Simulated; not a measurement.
# Run report: SnH5Cl, nudged elastic band

The run: nudged elastic band of SnH5Cl. Method and program: RKS PBE/def2-SVP.

It belongs to a series of runs on one base structure; here: band between the two ends. Figures and captions count atoms from 1; the log counts them from 0 in places.

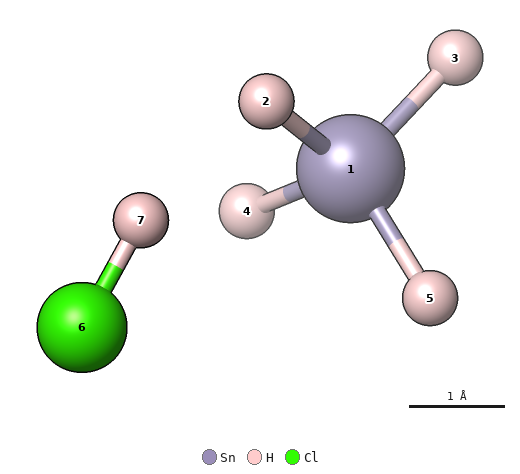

Figure 1. The input geometry (ball-and-stick view, seen at a tilt; atoms are numbered from 1 in the order of the input). Sticks mark near contacts.

**Results in brief**

| quantity | value |
| --- | --- |
| outcome | converged |
| highest image above the start | 1.062 eV |
| highest image above the end | 1.685 eV |
| hardware | 1 thread of Arm Neoverse V2, 24 GiB of memory available, shared host |
| wall time | 1.7 min |
| peak memory | 0.12 GiB |

**Remarks**

Whether the highest image is a saddle point, and of what order, was not checked.

**Input**
```yaml
crystal:
  periodic: [false, false, false]
  atoms:
    - { symbol: Sn, position_ang: [0.271044, 0.0, -0.158094] }
    - { symbol: H, position_ang: [0.073553, 0.0, 1.567091] }
    - { symbol: H, position_ang: [1.962041, 0.0, -0.496945] }
    - { symbol: H, position_ang: [-0.466988, 1.416237, -0.799027] }
    - { symbol: H, position_ang: [-0.466988, -1.416237, -0.799027] }
    - { symbol: Cl, position_ang: [-3.130702, 0.0, 1.879246] }
    - { symbol: H, position_ang: [-1.847662, 0.0, 2.104657] }
basis:
  gaussian: { orbitals: def2-SVP }
hamiltonian:
  xc: pbe
neb:
  order_check: false
  images: 5
  f_tol: 0.03
  max_iterations: 60
  final_atoms:
    - { symbol: Sn, position_ang: [-0.37294189, 0.0, -0.83959406] }
    - { symbol: H, position_ang: [-0.24632634, 0.0, 3.74689227] }
    - { symbol: H, position_ang: [1.03130038, 0.0, 0.16251669] }
    - { symbol: H, position_ang: [-0.51399814, 1.433998, -1.78582417] }
    - { symbol: H, position_ang: [-0.51399814, -1.433998, -1.78582417] }
    - { symbol: Cl, position_ang: [-2.24284184, 0.0, 0.63844838] }
    - { symbol: H, position_ang: [-0.74689603, 0.0, 3.16128606] }
  initial_path:
    images:
      - { positions_ang: [[0.271044, 0.0, -0.158094], [0.073553, 0.0, 1.567091], [1.962041, 0.0, -0.496945], [-0.466988, 1.416237, -0.799027], [-0.466988, -1.416237, -0.799027], [-3.130702, 0.0, 1.879246], [-1.847662, 0.0, 2.104657]] }
      - { positions_ang: [[0.18411038, 0.0, -0.1015793], [0.0371181, 0.0, 1.74504198], [1.86249289, 0.0, -0.50853011], [-0.57676116, 1.41742467, -0.72796613], [-0.57676116, -1.41742467, -0.72796613], [-2.94701437, 0.0, 1.5225465], [-1.58888668, 0.0, 2.0963542]] }
      - { positions_ang: [[0.09717676, 0.0, -0.0450646], [0.0006832, 0.0, 1.92299295], [1.76294478, 0.0, -0.52011523], [-0.68653432, 1.41861233, -0.65690526], [-0.68653432, -1.41861233, -0.65690526], [-2.76332673, 0.0, 1.165847], [-1.33011137, 0.0, 2.0880514]] }
      - { positions_ang: [[0.01024314, 0.0, 0.0114501], [-0.03575169, 0.0, 2.10094393], [1.66339667, 0.0, -0.53170034], [-0.79630748, 1.4198, -0.58584439], [-0.79630748, -1.4198, -0.58584439], [-2.5796391, 0.0, 0.8091475], [-1.07133605, 0.0, 2.07974859]] }
      - { positions_ang: [[-0.11748521, 0.0, -0.27223129], [-0.10594324, 0.0, 2.64959338], [1.4526979, 0.0, -0.30029466], [-0.70220437, 1.42453267, -0.98583765], [-0.70220437, -1.42453267, -0.98583765], [-2.46737335, 0.0, 0.7522478], [-0.96318938, 0.0, 2.44026108]] }
      - { positions_ang: [[-0.24521355, 0.0, -0.55591267], [-0.17613479, 0.0, 3.19824283], [1.24199914, 0.0, -0.06888899], [-0.60810126, 1.42926533, -1.38583091], [-0.60810126, -1.42926533, -1.38583091], [-2.35510759, 0.0, 0.69534809], [-0.8550427, 0.0, 2.80077357]] }
      - { positions_ang: [[-0.37294189, 0.0, -0.83959406], [-0.24632634, 0.0, 3.74689227], [1.03130038, 0.0, 0.16251669], [-0.51399814, 1.433998, -1.78582417], [-0.51399814, -1.433998, -1.78582417], [-2.24284184, 0.0, 0.63844838], [-0.74689603, 0.0, 3.16128606]] }
```

Launched with:
```bash
dft run input.yaml --threads 1 --pin off --max-ram 2048MiB --backend cpu --events-out ev --progress --plain --runs-dir out
```

**The program's output**
```
Engine: dft, aarch64-unknown-linux-gnu
Functional definition: PBE
  parameter kappa = 0.804
  parameter beta = 0.06672455060314922
  exchange = pbe_x(kappa = kappa, mu = beta*pi^2/3)
  correlation = pbe_c(beta = beta)
776 factors; their error is unknown
mean field evaluation 1: about -18424.1201 eV, gradient 1.5e1 eV
mean field evaluation 2: about -18424.5505 eV, gradient 1.1e1 eV
mean field evaluation 4: about -18424.8580 eV, gradient 3.6e-1 eV
mean field evaluation 8: about -18424.8396 eV, gradient 1.1e-2 eV
mean field -18424.83962481 eV, -677.1003674067 hartree, gradient 2.8e-5 eV, S^2 0.000000; 0 other end points of the search recorded, 0 dependent functions left out
the calculation of the forces begins
reference -18424.83966428 eV, -677.1003688573 hartree; 22, 22 occupied and 47, 47 virtual orbitals, 776 factors
776 factors; their error is unknown
mean field evaluation 16: about -18424.5315 eV, gradient 1.9e1 eV
mean field -18425.46274223 eV, -677.1232665498 hartree, gradient 8.3e-6 eV, S^2 0.000000; 0 other end points of the search recorded, 0 dependent functions left out
[... from here on the field's lines of each further geometry are left out, up to the last ...]
NEB iter   1: max|band force component| = 4.198e0 eV/Å  barrier→ = 2.1520 eV  barrier← = 2.7751 eV  Δτ_max = 0.2000 Å  (174 SCF iters)
NEB iter   2: max|band force component| = 1.430e0 eV/Å  barrier→ = 1.4708 eV  barrier← = 2.0939 eV  Δτ_max = 0.2000 Å  (146 SCF iters)
NEB iter   3: max|band force component| = 2.410e0 eV/Å  barrier→ = 0.9783 eV  barrier← = 1.6014 eV  Δτ_max = 0.1024 Å  (136 SCF iters)
NEB iter   4: max|band force component| = 1.282e0 eV/Å  barrier→ = 1.0214 eV  barrier← = 1.6445 eV  Δτ_max = 0.2000 Å  (132 SCF iters)
NEB iter   5: max|band force component| = 7.031e-1 eV/Å  barrier→ = 1.0939 eV  barrier← = 1.7171 eV  CI = image 2  Δτ_max = 0.1691 Å  (129 SCF iters)
NEB iter   6: max|band force component| = 7.470e-1 eV/Å  barrier→ = 1.0783 eV  barrier← = 1.7014 eV  CI = image 2  Δτ_max = 0.0853 Å  (129 SCF iters)
NEB iter   7: max|band force component| = 2.481e-1 eV/Å  barrier→ = 1.0712 eV  barrier← = 1.6943 eV  CI = image 2  Δτ_max = 0.1715 Å  (129 SCF iters)
NEB iter   8: max|band force component| = 9.574e-1 eV/Å  barrier→ = 1.0636 eV  barrier← = 1.6867 eV  CI = image 2  Δτ_max = 0.0851 Å  (124 SCF iters)
NEB iter   9: max|band force component| = 2.637e-1 eV/Å  barrier→ = 1.0619 eV  barrier← = 1.6850 eV  CI = image 2  Δτ_max = 0.0511 Å  (121 SCF iters)
NEB iter  10: max|band force component| = 7.838e-2 eV/Å  barrier→ = 1.0615 eV  barrier← = 1.6846 eV  CI = image 2  Δτ_max = 0.0104 Å  (121 SCF iters)
NEB iter  11: max|band force component| = 4.716e-2 eV/Å  barrier→ = 1.0615 eV  barrier← = 1.6846 eV  CI = image 2  Δτ_max = 0.0158 Å  (95 SCF iters)
NEB iter  12: max|band force component| = 5.437e-2 eV/Å  barrier→ = 1.0615 eV  barrier← = 1.6846 eV  CI = image 2  Δτ_max = 0.0079 Å  (95 SCF iters)
the calculation of the forces begins
reference -18425.45113162 eV, -677.1228398677 hartree; 22, 22 occupied and 47, 47 virtual orbitals, 776 factors
776 factors; their error is unknown
mean field -18423.77817280 eV, -677.0613597649 hartree, gradient 5.7e-6 eV, S^2 0.000000; 1 other end points of the search recorded, 0 dependent functions left out
the calculation of the forces begins
reference -18423.77820930 eV, -677.0613611063 hartree; 22, 22 occupied and 47, 47 virtual orbitals, 776 factors
NEB iter  13: max|band force component| = 1.092e-2 eV/Å  barrier→ = 1.0615 eV  barrier← = 1.6846 eV  CI = image 2  Δτ_max = 0.0000 Å  (218 SCF iters)
```

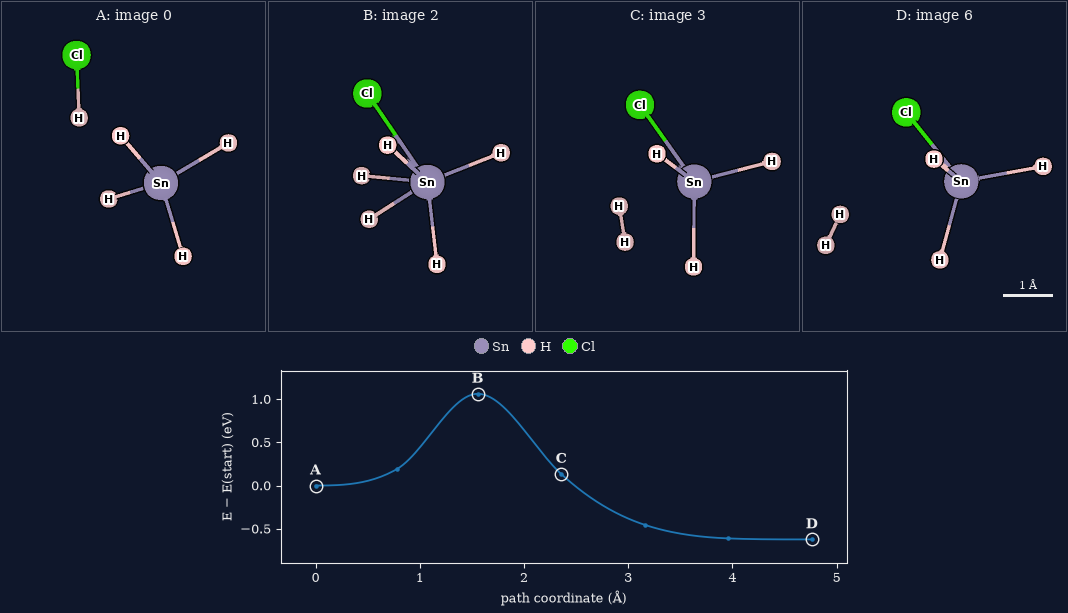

Figure 2. Images of the last band (counted from 0; ball-and-stick, seen at a tilt) above the energy along the path; the line is a cubic interpolation that uses the forces. The highest image is number 2, 1.061 eV above the start and 1.685 eV above the end (the climbing image); the end lies 0.623 eV below the start. The path is 4.76 Å long. The band converged in 13 iterations.

```
Total energy: -18423.77820930 eV, -677.0613611063 hartree
Atom 0 at    -0.194504    -0.000000    -0.132265 Å, force    -0.000332     0.000000    -0.000163 eV/Å
Atom 1 at    -0.036836    -0.000000     1.886669 Å, force     0.000094    -0.000000     0.000057 eV/Å
Atom 2 at     1.550307    -0.000000    -0.020962 Å, force     0.000162     0.000000     0.000015 eV/Å
Atom 3 at    -0.683418     1.490822    -0.831710 Å, force     0.000062    -0.000013     0.000057 eV/Å
Atom 4 at    -0.683418    -1.490822    -0.831710 Å, force     0.000062     0.000013     0.000057 eV/Å
Atom 5 at    -2.572169     0.000000     1.319242 Å, force    -0.000006     0.000000    -0.000019 eV/Å
Atom 6 at    -0.985664     0.000000     1.908638 Å, force    -0.000041    -0.000000    -0.000004 eV/Å
Dipole moment:     0.534796     0.000000    -0.302990 e Å
this run last wrote the band of iteration 13 to [file]
```

**The last band as extended XYZ (Å, eV, eV/Å)**
```
7
Properties=species:S:1:pos:R:3:forces:R:3 image=0 energy=-18424.83963
Sn    0.2710    0.0000   -0.1581    0.0003   0.0000   0.0010
H     0.0736    0.0000    1.5671   -0.0009   0.0000  -0.0008
H     1.9620    0.0000   -0.4969   -0.0004   0.0000  -0.0002
H    -0.4670    1.4162   -0.7990    0.0004   0.0003  -0.0003
H    -0.4670   -1.4162   -0.7990    0.0004  -0.0003  -0.0003
Cl   -3.1307    0.0000    1.8792   -0.0008   0.0000   0.0003
H    -1.8477    0.0000    2.1047    0.0009   0.0000   0.0003
7
Properties=species:S:1:pos:R:3:forces:R:3 image=1 energy=-18424.65163
Sn    0.0793    0.0000   -0.0939    0.2598   0.0000   0.0376
H     0.0106    0.0000    1.6726    0.0473   0.0000  -0.2045
H     1.7853    0.0000   -0.2719    0.2253   0.0000  -0.2435
H    -0.6270    1.4293   -0.7486    0.0511  -0.0591   0.0815
H    -0.6270   -1.4293   -0.7486    0.0511   0.0591   0.0815
Cl   -2.7607    0.0000    1.5815   -0.1801   0.0000   0.2593
H    -1.4663    0.0000    1.9067   -0.4545   0.0000  -0.0119
7
Properties=species:S:1:pos:R:3:forces:R:3 image=2 energy=-18423.77817
Sn   -0.1945    0.0000   -0.1323   -0.0003   0.0000  -0.0002
H    -0.0368    0.0000    1.8867    0.0001   0.0000   0.0001
H     1.5503    0.0000   -0.0210    0.0002   0.0000   0.0000
H    -0.6834    1.4908   -0.8317    0.0001   0.0000   0.0001
H    -0.6834   -1.4908   -0.8317    0.0001   0.0000   0.0001
Cl   -2.5722    0.0000    1.3192    0.0000   0.0000   0.0000
H    -0.9857    0.0000    1.9086    0.0000   0.0000   0.0000
7
Properties=species:S:1:pos:R:3:forces:R:3 image=3 energy=-18424.70570
Sn   -0.4100    0.0000   -0.2758   -0.3176   0.0000  -0.2107
H     0.0809    0.0000    2.2131    0.1881   0.0000   0.4628
H     1.2845    0.0000    0.1891   -0.3885   0.0000   0.2738
H    -0.6784    1.5112   -1.0364   -0.0105   0.0292  -0.2918
H    -0.6784   -1.5112   -1.0364   -0.0105  -0.0292  -0.2918
Cl   -2.5050    0.0000    1.0355    0.1075   0.0000  -0.3798
H    -0.6994    0.0000    2.2089    0.4315   0.0000   0.4376
7
Properties=species:S:1:pos:R:3:forces:R:3 image=4 energy=-18425.29386
Sn   -0.4522    0.0000   -0.4696   -0.0411   0.0000  -0.1032
H     0.1121    0.0000    2.6426    0.0616   0.0000   0.2074
H     1.0239    0.0000    0.4291   -0.1406   0.0000   0.0771
H    -0.5954    1.4732   -1.3423    0.0037  -0.0196  -0.1546
H    -0.5954   -1.4732   -1.3423    0.0037   0.0196  -0.1546
Cl   -2.4490    0.0000    0.8526    0.0422   0.0000  -0.0425
H    -0.6497    0.0000    2.5278    0.0705   0.0000   0.1705
7
Properties=species:S:1:pos:R:3:forces:R:3 image=5 energy=-18425.45109
Sn   -0.4368    0.0000   -0.6620   -0.0018   0.0000  -0.0135
H     0.0185    0.0000    3.2299    0.0006   0.0000   0.0369
H     0.8948    0.0000    0.4309   -0.0086   0.0000  -0.0046
H    -0.5112    1.4376   -1.6084    0.0000  -0.0026  -0.0173
H    -0.5112   -1.4376   -1.6084    0.0000   0.0026  -0.0173
Cl   -2.4126    0.0000    0.6730    0.0033   0.0000  -0.0059
H    -0.6471    0.0000    2.8429    0.0066   0.0000   0.0215
7
Properties=species:S:1:pos:R:3:forces:R:3 image=6 energy=-18425.46274
Sn   -0.3729    0.0000   -0.8396    0.0095   0.0000   0.0121
H    -0.2463    0.0000    3.7469   -0.0134   0.0000  -0.0104
H     1.0313    0.0000    0.1625   -0.0209   0.0000  -0.0179
H    -0.5140    1.4340   -1.7858    0.0049  -0.0054   0.0020
H    -0.5140   -1.4340   -1.7858    0.0049   0.0054   0.0020
Cl   -2.2428    0.0000    0.6384    0.0013   0.0000   0.0025
H    -0.7469    0.0000    3.1613    0.0136   0.0000   0.0098
```
